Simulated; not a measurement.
# Current across vacuum gaps: Re(0001) / 4.0 Å vacuum / Re(0001) and others, part 2 of 2

Wanted: the decay constant and apparent barrier from a series of gaps about Re(0001) / 4.0 Å vacuum / Re(0001).

unnamed code; plane-wave DFT, PBE, PAW files; density and current solved under bias between two reservoirs (Landauer), atoms on ideal sites; PAW set soft_1.

So far. Step 2 (Gap of 4.0 Å): I/V at 0.4 V is 0.1395 G0 per cell.

## 3. Gap of 5.5 Å, plane to plane

The electrodes are moved to 5.5 Å; the physical settings stay.

The cell differs from the one that the last finished run ended in (c 62.582 → 64.082 Å).

Input file input.yaml:

```yaml
crystal:
  lattice:
    - [2.7608, 0.0, 0.0]
    - [-1.3804, 2.3909229348, 0.0]
    - [0.0, 0.0, 64.082]
  atoms:
    - { symbol: Re, position: [0.3333333333, 0.6666666667, 0.1092350426] }
    - { symbol: Re, position: [0.6666666667, 0.3333333333, 0.1440201617] }
    - { symbol: Re, position: [0.3333333333, 0.6666666667, 0.1788052807] }
    - { symbol: Re, position: [0.6666666667, 0.3333333333, 0.2135903998] }
    - { symbol: Re, position: [0.3333333333, 0.6666666667, 0.2483755189] }
    - { symbol: Re, position: [0.6666666667, 0.3333333333, 0.2831606379] }
    - { symbol: Re, position: [0.3333333333, 0.6666666667, 0.317945757] }
    - { symbol: Re, position: [0.6666666667, 0.3333333333, 0.3527308761] }
    - { symbol: Re, position: [0.3333333333, 0.6666666667, 0.3875159951] }
    - { symbol: Re, position: [0.6666666667, 0.3333333333, 0.4223011142] }
    - { symbol: Re, position: [0.3333333333, 0.6666666667, 0.4570862333] }
    - { symbol: Re, position: [0.3333333333, 0.6666666667, 0.5429137667] }
    - { symbol: Re, position: [0.6666666667, 0.3333333333, 0.5776988858] }
    - { symbol: Re, position: [0.3333333333, 0.6666666667, 0.6124840049] }
    - { symbol: Re, position: [0.6666666667, 0.3333333333, 0.6472691239] }
    - { symbol: Re, position: [0.3333333333, 0.6666666667, 0.682054243] }
    - { symbol: Re, position: [0.6666666667, 0.3333333333, 0.7168393621] }
    - { symbol: Re, position: [0.3333333333, 0.6666666667, 0.7516244811] }
    - { symbol: Re, position: [0.6666666667, 0.3333333333, 0.7864096002] }
    - { symbol: Re, position: [0.3333333333, 0.6666666667, 0.8211947193] }
    - { symbol: Re, position: [0.6666666667, 0.3333333333, 0.8559798383] }
    - { symbol: Re, position: [0.3333333333, 0.6666666667, 0.8907649574] }
kpoints:
  mp_grid: { grid: [8, 8, 1] }
hamiltonian:
  xc: pbe
  pseudopotentials: { kind: paw, paw: { folder: soft_1 } }
scf:
  occupations: { method: fermi_dirac, width: 0.1 }
  max_iter: 80
output:
  current_voltage:
    leads: [[4, 6], [15, 17]]
    bias: [0.4, 0.8]
    kmesh: [18, 18]
    de: 0.036
    electrode_ends: [10, 11]
  write_potential: true
  write_density: true
  volumetric_format: npy
```

On the command line:

```bash
> dft run input.yaml --threads 4 --pin off --max-ram 15360MiB --backend cpu --events-out ev --progress --plain --runs-dir out
```

Numbers of over 12 decimals in the logs are rounded to 6 here.

The log of the run:

```text
[...]
Crystal: 22 atoms, lattice volume = 422.996 Å³
Basis set: ecut = 420 eV, 8261 PW (Γ)
Bands: 198, of which v1, the nominal top of the filled ones, is band 165 counted from 1 (164 counted from 0)
Symmetry: 12 space group operations
[...]
k-points: 10 of 64 (time reversal used)
[...]
SCF iter   1: F=—  HF=-239127.006306 eV  |F-HF|=—  |Δ(HF+E_count)|=         —  Δρ=5.84e-2  dr2=2.29e2  ethr=3.10e-3  ⟨swp⟩=7.6  Hψ=8357  notcnv=0  defer=6
[...]
SCF iter  11: F=-239120.031873 eV  HF=-239120.031873 eV  |F-HF|=3.93e-8  |Δ(HF+E_count)|=   6.19e-8  Δρ=2.22e-6  dr2=5.94e-8  ethr=3.03e-11  ⟨swp⟩=8.9  Hψ=5927  notcnv=0
SCF 1 converged in 11 iterations: F = -239120.031873 eV  dr2 = 5.94e-8
[...]
bias +0 V, iteration  1: dr2 2.28e-1 eV, mean Fermi level 17.3283 eV
bias +0 V, iteration  2: dr2 1.80e-3 eV, mean Fermi level 17.3284 eV
bias +0 V, iteration  3: dr2 8.76e-4 eV, mean Fermi level 17.3290 eV
bias +0 V, iteration  4: dr2 3.24e-5 eV, mean Fermi level 17.3292 eV
bias +0 V, iteration  5: dr2 1.71e-6 eV, mean Fermi level 17.3295 eV
bias +0 V, iteration  6: dr2 9.88e-8 eV, mean Fermi level 17.3295 eV
bias +0.4 V, iteration  1: dr2 3.50e2 eV, mean Fermi level 17.3358 eV
bias +0.4 V, iteration  2: dr2 5.58e1 eV, mean Fermi level 17.3281 eV
bias +0.4 V, iteration  3: dr2 1.00e-1 eV, mean Fermi level 17.3294 eV
bias +0.4 V, iteration  4: dr2 4.68e-3 eV, mean Fermi level 17.3290 eV
bias +0.4 V, iteration  5: dr2 2.33e-4 eV, mean Fermi level 17.3291 eV
bias +0.4 V, iteration  6: dr2 1.90e-5 eV, mean Fermi level 17.3291 eV
bias +0.4 V, iteration  7: dr2 2.48e-6 eV, mean Fermi level 17.3291 eV
bias +0.4 V, iteration  8: dr2 8.81e-8 eV, mean Fermi level 17.3291 eV
bias +0.8 V, iteration  1: dr2 1.02e0 eV, mean Fermi level 17.3333 eV
bias +0.8 V, iteration  2: dr2 4.29e-2 eV, mean Fermi level 17.3337 eV
bias +0.8 V, iteration  3: dr2 1.04e-2 eV, mean Fermi level 17.3340 eV
bias +0.8 V, iteration  4: dr2 1.00e-4 eV, mean Fermi level 17.3339 eV
bias +0.8 V, iteration  5: dr2 1.38e-5 eV, mean Fermi level 17.3339 eV
bias +0.8 V, iteration  6: dr2 2.51e-5 eV, mean Fermi level 17.3339 eV
bias +0.8 V, iteration  7: dr2 3.83e-7 eV, mean Fermi level 17.3340 eV
bias +0.8 V, iteration  8: dr2 6.99e-8 eV, mean Fermi level 17.3340 eV
transmission: 160 of 1591 steps passed
transmission: 319 of 1591 steps passed
[...]
transmission: 1591 of 1591 steps passed
[...]
SCF converged after 11 iterations
Free energy (F): -239120.031873 eV
[...]
Internal energy: -239119.348701 eV  (E = F + TS)
E sigma→0 (E₀):  -239119.690287 eV
Entropy (-TS):   -0.683172 eV (-31.053 meV/atom)
Fermi energy:    17.321538 eV
[...]
--- Band table (eV; the first three rows and the last of 10) ---
  k-point 0: bands = [... 161 lower, 16.2492, 16.2897, 16.3928, 16.3928, 16.3929, 16.3929, 16.4349, 16.5286, ... 29 higher]
  k-point 1: bands = [... 161 lower, 16.3854, 16.3854, 16.4250, 16.5188, 16.5429, 16.5429, 16.5534, 16.6579, ... 29 higher]
  k-point 2: bands = [... 161 lower, 16.6735, 16.9266, 16.9266, 17.2047, 17.2047, 17.5009, 17.5009, 17.6095, ... 29 higher]
  k-point 9: bands = [... 161 lower, 17.1741, 17.2702, 17.2710, 17.4737, 17.4748, 17.8528, 17.8547, 18.4451, ... 29 higher]
--- Current–voltage curve ---
[...]
electrodes : end at 29.29 and 34.79 Å
  density    : 298 bands, filled at a thermal energy of 1.000e-1 eV; current at 300 K
[...]
At 0 V the conductance is 2.4858e-6 S, 3.7658e13 S/m².
```

Run time: 8.5 min. Hardware: 4 threads of Arm Neoverse V1, shared host; peak memory 3.1 GiB; 28 min of CPU time.

Numbers from this step:

```yaml
free_energy: -239120.0319 eV
energy_at_zero_smearing: -239119.6903 eV
fermi_energy: 17.32 eV
conductance_at_0_v: 3.77e13 S/m²
conductance_at_0_v_per_cell: 0.03208 G₀
current_at_0p4_v: 1.00e-6 A
voltage_drop_at_0p4_v: 0.3739 V
current_at_0p8_v: 1.97e-6 A
voltage_drop_at_0p8_v: 0.7736 V
i_v_at_the_lowest_positive_bias_per_cell: 0.03226 G₀
```

Cell area 6.601 Å². Current through one cell, I against bias:

```csv
bias (V),"current through one cell, I (μA)"
0.000,0
0.400,1.000
0.800,1.97
```

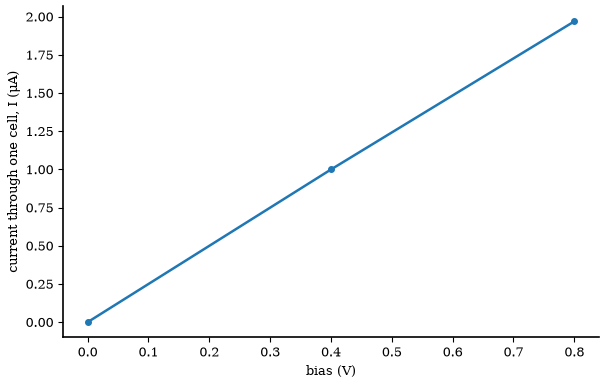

Current through one cell, I, plotted against bias.

Curves for up to five of the biases; the window between the two Fermi levels is ±V/2. Transmission per spin, zone mean against energy, zero at the mean Fermi level; read off at these points:

| energy (eV) | 0 V | 0.4 V | 0.8 V |
| --- | --- | --- | --- |
| -0.684 | - | - | 0.0363 |
| -0.612 | - | - | 0.0248 |
| -0.540 | - | - | 0.0206 |
| -0.432 | - | 0.0306 | 0.0156 |
| -0.360 | - | 0.0390 | 0.0183 |
| -0.288 | 0.0786 | 0.0556 | 0.0565 |
| -0.216 | 0.0846 | 0.0191 | 0.0387 |
| -0.144 | 0.0972 | 0.0367 | 0.0475 |
| -0.108 | 0.0639 | 0.0366 | 0.0646 |
| -0.036 | 0.0247 | 0.0282 | 0.0513 |
| 0.000 | 0.0254 | 0.0255 | 0.0396 |
| 0.036 | 0.0337 | 0.0271 | 0.0320 |
| 0.108 | 0.0327 | 0.0814 | 0.0212 |
| 0.180 | 0.0700 | 0.0231 | 0.0172 |
| 0.216 | 0.0493 | 0.0194 | 0.0195 |
| 0.288 | 0.1000 | 0.0209 | 0.0240 |
| 0.360 | - | 0.0280 | 0.0117 |
| 0.432 | - | 0.0232 | 0.0150 |
| 0.540 | - | - | 0.0195 |
| 0.612 | - | - | 0.0428 |
| 0.684 | - | - | 0.0293 |

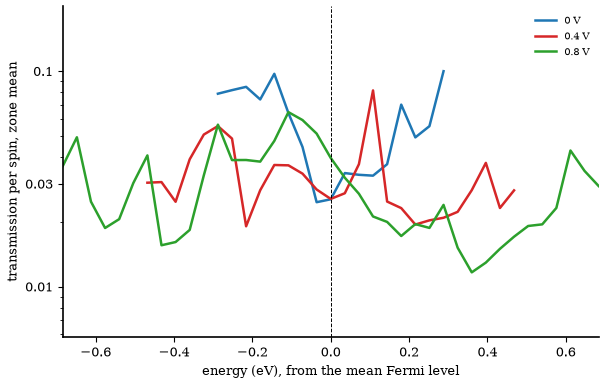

Transmission per spin, zone mean against energy.

Table of open channels of the leads at 0 V, zone mean by energy, zero at the Fermi level:

```csv
energy (eV),channels left,channels right
-0.288,1.38,1.38
-0.252,1.33,1.33
-0.216,1.49,1.49
-0.180,1.41,1.41
-0.144,1.41,1.41
-0.108,1.30,1.30
-0.072,1.32,1.32
-0.036,1.28,1.28
0.000,1.33,1.33
0.036,1.33,1.33
0.072,1.31,1.31
0.108,1.30,1.30
0.144,1.30,1.30
0.180,1.33,1.33
0.216,1.38,1.38
0.252,1.32,1.32
0.288,1.36,1.36
```

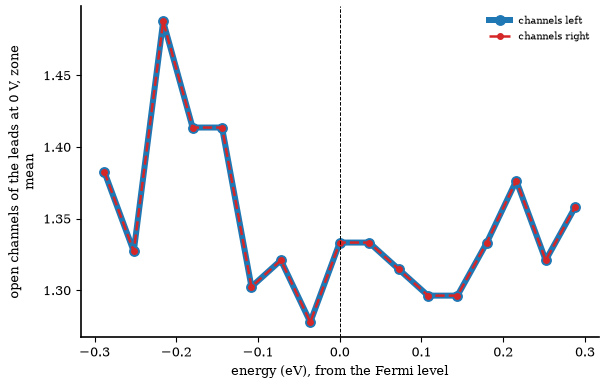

Open channels of the leads at 0 V, zone mean against energy.

The Hartree potential energy less that at 0 V, planar mean by z:

```csv
z (Å),0.4 V (eV),0.8 V (eV)
0,-0.00155,0.0027
5,0.186,0.378
10,0.200,0.404
15,0.197,0.402
20,0.192,0.395
25,0.188,0.383
30,0.183,0.363
35,-0.178,-0.383
40,-0.186,-0.381
45,-0.193,-0.386
50,-0.199,-0.394
55,-0.200,-0.395
60,-0.158,-0.313
```

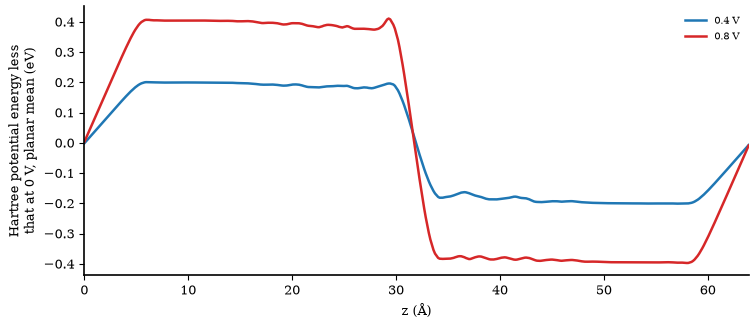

Hartree potential energy less that at 0 V, planar mean, plotted against z.

I/V at 0.4 V is 0.03226 G0 per cell, against 0.1395 at 4 Å.

By hand for the two widest gaps: β = ln(0.140/0.0323) / (5.5 − 4) Å = 0.976 Å⁻¹, and ħ²β²/8m = 0.9525 eV Å² × β² = 0.908 eV.

## 4. Differences of the sweep at 4.0 Å

This step: plane-wave DFT, PBE, PAW files; density and current solved under bias between two reservoirs (Landauer), differences of the sweep; PAW set soft_1.

dI/dV by differences against bias:

```
bias (V)  dI/dV by differences (G0 a cell)
   0.200                             0.140
   0.600                             0.134
```

## 5. Differences of the sweep at 5.5 Å

dI/dV by differences against bias:

```
bias (V)  dI/dV by differences (G0 a cell)
   0.200                            0.0323
   0.600                            0.0313
```

## 6. The decay with the gap

This step: plane-wave DFT, PBE, PAW files; density and current solved under bias between two reservoirs (Landauer), atoms on ideal sites; fit of ln against the gap; PAW set soft_1.

Conductance at 0 V against gap:

| gap (Å) | conductance at 0 V (S/m²) |
| --- | --- |
| 4.000 | 2.0e14 |
| 5.500 | 3.8e13 |

Table of current at 0.8 V by gap:

| gap (Å) | current at 0.8 V (μA) |
| --- | --- |
| 4.000 | 8.49 |
| 5.500 | 1.97 |

## 7. Results

* I/V at 0.4 V, gap 4 Å: 0.1395 G0 per cell
* I/V at 0.4 V, gap 5.5 Å: 0.03226 G0 per cell
* decay constant β between the two widest gaps: 0.976 Å⁻¹
* apparent barrier ħ²β²/8m from the widest gaps: 0.908 eV

**Reading.** Between the two widest gaps the current (at 0.4 V) falls by a factor of 2.7 per ångström (β = 0.98 Å⁻¹), an apparent barrier of 0.91 eV. The gaps are counted from plane to plane of nuclei. That is far under a work function; overlap of the surface potentials can't be assumed to explain it, and resonant states of the two faces may carry the current. At 0.8 V the share of the bias that falls between the cuts in the two leads rises from 88 % at 4 Å to 96.7 % at 5.5 Å. On every other k-point the current at 4 Å differs by up to 41 % (at 0.4 V), so the mesh isn't converged. Spin-orbit coupling is left out, which matters for Re.

[Logs are printed without paths, hosts, clocks, repeated set-up lines and the standing remarks that a program may print on its own settings, such as how far it seeks lower states.]

[Hosts, paths, dates, database ids (printed as entryN), source tags and the programs' standing remarks are cut or masked in the printed files.]
